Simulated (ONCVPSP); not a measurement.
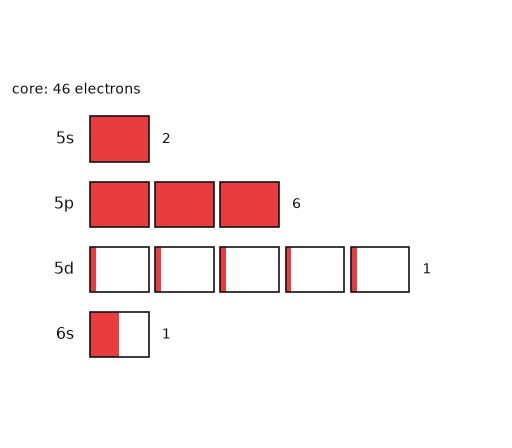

Figure 1. The valence shells of the reference configuration: a box for each of the 2l + 1 orbitals, shaded by the share of the shell that is filled, with the electron count at the right. The shells are those of the unaltered input.

Pseudopotential generation, with input and output: La

Lanthanum (La, Z = 57), core [Kr] 4d10, reference valence 5s2 5p6 5d1 6s1 (an ion of charge +1), valence charge 11. (This line and the method describe the unaltered input from which the odd one was made.) Level asked for: ONCV potential, LDA (Perdew-Zunger), scalar-relativistic, made with ONCVPSP 4.0.1.

### The input
```
# ATOM AND REFERENCE CONFIGURATION
# atsym  z   nc   nv     iexc    psfile
  La 57.00    9    4        3      upf
#
#   n    l    f
    1    0    2.00
    2    0    2.00
    2    1    6.00
    3    0    2.00
    3    1    6.00
    3    2   10.00
    4    0    2.00
    4    1    6.00
    4    2   10.00
    5    0    2.00
    5    1    6.00
    5    2    1.00
    6    0    1.00
#
# PSEUDOPOTENTIAL AND OPTIMIZATION
# lmax
    3
#
#   l,   rc,      ep,       ncon, nbas, qcut
    0    2.15    0.00    4    9    5.90
    1    2.25    0.00    4    7    7.20
    2    3.60    0.00    5   10    4.20
    3    2.85    0.27    4    7    4.00
#
# LOCAL POTENTIAL
# lloc, lpopt,  rc(5),   dvloc0
    4    5    2.05    3.00
#
# VANDERBILT-KLEINMAN-BYLANDER PROJECTORs
# l, nproj, debl
    0    6    1.40
    1    1    2.10
    2    1    2.40
    3    2    3.40
#
# MODEL CORE CHARGE
# icmod, fcfact, rcfact
    3    3.50    1.50
#
# LOG DERIVATIVE ANALYSIS
# epsh1, epsh2, depsh
   -3.00    5.00    0.02
#
# OUTPUT GRID
# rlmax, drl
    6.00    0.01
#
# TEST CONFIGURATIONS
# ncnf
    4
# nvcnf
#   n    l    f
    4
    5    0    2.00
    5    1    6.00
    5    2    1.00
    6    0    2.00
#
    4
    5    0    2.00
    5    1    6.00
    5    2    1.00
    6    0    0.00
#
    4
    5    0    2.00
    5    1    6.00
    5    2    0.00
    6    0    0.00
#
    4
    5    0    2.00
    5    1    6.00
    5    2    2.00
    6    0    0.00
#
```

Run as:
```bash
oncvpsp.x < La.dat > La.out
```

### The program's output (extracts)
```
ONCVPSP  (Optimized Norm-Conservinng Vanderbilt PSeudopotential)
scalar-relativistic version 4.0.1

ONCVPSP  (Optimized Norm-Conservinng Vanderbilt PSeudopotential)
scalar-relativistic version 4.0.1 03/01/2019

While it is not required under the terms of the GNU GPL, it is
suggested that you cite D. R. Hamann, Phys. Rev. B 88, 085117 (2013)
in any publication utilizing these pseudopotentials.

test_data: must have nproj in [1,5] (0 OK lloc=4 or   0)
ERROR: test_data found   1 ERROR; stopping
```

### What the run reported

| quantity | value |
| --- | --- |
| outcome | refused by the program |
| hardware | 1 CPU thread, shared host |

### Diagnosis

One thing in this input was made wrong on purpose: nproj of l = 0 set to 6. The generator stopped with the message “test_data: must have nproj in [1,5] (0 OK lloc=4 or 0)”.

Timing: the ONCVPSP run behind this lasted 0.01 s of wall time on one thread (processor not recorded).
